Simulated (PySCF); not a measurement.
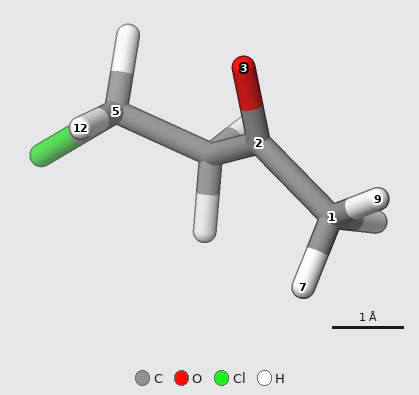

**Figure 1.** The input geometry (stick view, seen at a tilt; atoms are numbered from 1 in the order of the input).

NMR shielding calculation of C₄H₇ClO

C₄H₇ClO (4-chloro-2-butanone), SMILES CC(=O)CCCl, computed with GIAO B3LYP/pcSseg-1 NMR shielding, non-relativistic, gas phase (PySCF 2.14.0).

The geometry comes from this level: GFN2-xTB, MD frame at 3171 fs, 300 K. Figures and captions count atoms from 1; the log counts them from 0 in places.

Input:
```
{"job": {"kind": "nmr", "xc": "B3LYP", "basis": "pcSseg-1", "pop": false}, "charge": 0, "multiplicity": 1}
C      3.952746    -1.063596    -1.378757
C      3.762777     0.324128    -0.832849
O      4.589256     1.158997    -0.562407
C      2.384669     0.820866    -0.848613
C      2.234209     1.798141     0.253782
Cl     0.462235     2.052465     0.600501
H      3.460819    -1.834631    -0.815585
H      3.416859    -1.052584    -2.337233
H      4.952502    -1.322031    -1.594668
H      2.179891     1.269508    -1.812166
H      1.709459    -0.034116    -0.690146
H      2.734394     1.453460     1.184933
H      2.643594     2.729243    -0.149191
```

The first line tells a small driver script what to run in PySCF; the rest is the geometry in Å.

Machine: 1 CPU thread, shared host.

Run as:
```bash
OMP_NUM_THREADS=1 python <driver script> task.json out
```

What the program printed:
```
coarse grid: 11400 points
cycle   1  E = -691.8293973135  dE =  7.718e-01  |g| = 8.516e-01  |ddm| = 3.158e+00
cycle   2  E = -691.3503993117  dE =  4.790e-01  |g| = 1.771e+00  |ddm| = 2.665e+00
cycle   3  E = -691.9641916195  dE = -6.138e-01  |g| = 2.098e-01  |ddm| = 2.146e+00
cycle   4  E = -691.9737887540  dE = -9.597e-03  |g| = 6.231e-02  |ddm| = 2.146e-01
cycle   5  E = -691.9746126946  dE = -8.239e-04  |g| = 1.265e-02  |ddm| = 4.841e-02
cycle   6  E = -691.9746452445  dE = -3.255e-05  |g| = 4.686e-03  |ddm| = 1.205e-02
cycle   7  E = -691.9746498359  dE = -4.591e-06  |g| = 1.546e-03  |ddm| = 5.344e-03
final grid: 105392 points
cycle   8  E = -692.0262839456  dE = -2.458e-05  |g| = 8.584e-03  |ddm| = 2.118e-02
cycle   9  E = -692.0262518941  dE =  3.205e-05  |g| = 1.511e-02  |ddm| = 1.727e-02
cycle  10  E = -692.0262996301  dE = -4.774e-05  |g| = 2.524e-03  |ddm| = 1.211e-02
cycle  11  E = -692.0263008260  dE = -1.196e-06  |g| = 2.799e-04  |ddm| = 2.131e-03
cycle  12  E = -692.0263008410  dE = -1.508e-08  |g| = 1.317e-04  |ddm| = 3.866e-04
cycle  13  E = -692.0263008451  dE = -4.096e-09  |g| = 1.648e-05  |ddm| = 1.175e-04
cycle  14  E = -692.0263008452  dE = -6.844e-11  |g| = 3.666e-06  |ddm| = 2.254e-05
```

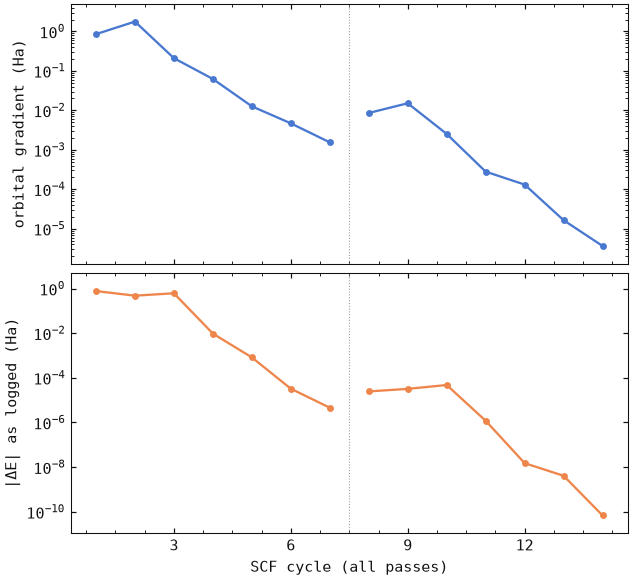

**Figure 2.** Convergence of the self-consistent field: orbital gradient and size of the energy change against the SCF cycle. The dotted line marks the change from a coarse to the final integration grid. The first 7 cycles use a coarse grid, the final grid takes over at cycle 8, and the field converges after 14 cycles in all.

```
converged SCF energy = -692.0263008452

GIAO shielding tensors (ppm)
atom      isotropic    diamagn.    paramagn.     s11        s22        s33       span
  0 C      152.787     249.321     -96.534    128.240    138.263    191.858     63.618
  1 C      -35.990     253.232    -289.222   -120.989    -84.669     97.687    218.677
  2 O     -352.065     393.962    -746.027   -979.416   -440.154    363.376   1342.792
  3 C      131.271     253.717    -122.446    104.461    118.674    170.677     66.216
  4 C      126.531     248.339    -121.807     91.701    117.135    170.759     79.059
  5 Cl     814.560    1150.404    -335.844    624.725    733.965   1084.990    460.265
  6 H       29.586      31.239      -1.653     26.670     29.309     32.780      6.110
  7 H       29.513      29.388       0.125     26.235     29.916     32.387      6.152
  8 H       30.766      23.951       6.816     27.336     28.229     36.735      9.399
  9 H       29.122      33.015      -3.893     26.612     29.002     31.752      5.140
 10 H       29.190      36.499      -7.309     24.784     28.448     34.337      9.553
 11 H       27.822      31.331      -3.509     22.930     27.753     32.784      9.854
 12 H       27.228      30.573      -3.345     21.634     27.300     32.749     11.115
```

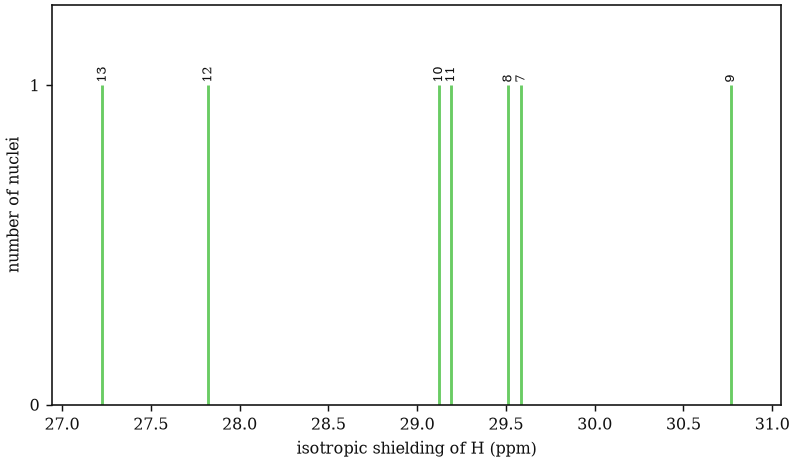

**Figure 3.** Isotropic shieldings of the hydrogen nuclei in this fixed geometry, labelled by atom number; shielding grows to the right, so chemical shift grows to the left. The least shielded is H13 (27.2 ppm), the most shielded H9 (30.8 ppm).

Results in brief:

| quantity | value |
| --- | --- |
| outcome | converged |
| total energy | −692.026301 hartree |
| HOMO | −7.26 eV |
| LUMO | −1.10 eV |
| dipole moment | 2.91 D |
| isotropic shielding, C | −36.0 to 152.8 ppm |
| isotropic shielding, O | −352.1 ppm |
| isotropic shielding, Cl | 814.6 ppm |
| isotropic shielding, H | 27.2 to 30.8 ppm |
| wall time | 9.9 s |
| peak memory | 0.75 GiB |

Hardware used: one thread of Arm Neoverse V2. The machine was shared with other jobs.
